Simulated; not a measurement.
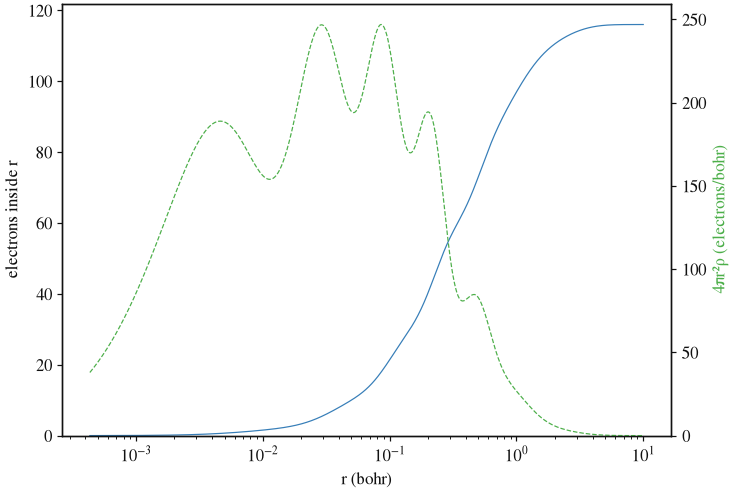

Atomic livermorium (Lv) in the configuration [Rn] 5f14 6d10 7s2 7p4 (high spin). Method: scalar-relativistic Kohn-Sham, SCAN, spin-polarised, spherical densities, finite nucleus; computed with the in-house radial solver.

```
Z 116
configuration [Rn] 5f14 6d10 7s2 7p4 6f0 7d0
relativity scalar-relativistic
functional scan,scan
spin polarised
nucleus finite rms 6.1226 fm
c 137.035999084
```

Launched within a batch that task.json describes:
```bash
python run_ks.py task.json out
```

The plot shows the number of electrons inside radius r (solid) and the radial density 4πr²ρ (dashed).

> What does the plot show?

The count levels off at 116 electrons. Half of them lie within 0.322 bohr, 90 % within 1.36 bohr and 99 % within 3.51 bohr. The radial density has minima at 0.0113, 0.0522, 0.147 and 0.377 bohr, where the count stands at 1.8, 10.4, 30.3 and 62.7; these part the shells that the density resolves.

Time and hardware: the run behind this took 0.56 s of wall time on one thread of AMD EPYC 7R43. The host was shared with other jobs, which can slow a run.
